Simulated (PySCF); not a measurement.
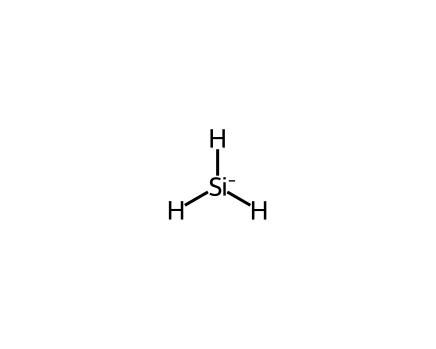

The drawing above gives the connectivity. Charge −1, singlet. The geometry was computed by an optimisation with GFN2-xTB. No frequency run is at hand to confirm it as a minimum.

Describe the 3D structure.

The species is SiH3(-). As SMILES it reads `[SiH3-]`. Among its groups: Si–H bond. The point group is D3h. All atoms lie on one plane. Coordination: 1 Si trigonal planar.

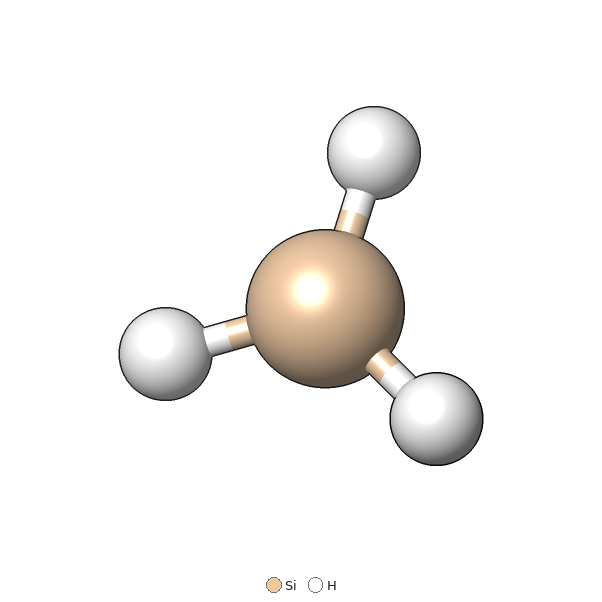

The PBE0/pcSseg-1 NMR shielding run behind this (4 atoms in its input) took 1.3 s of wall time on one thread (processor not recorded).
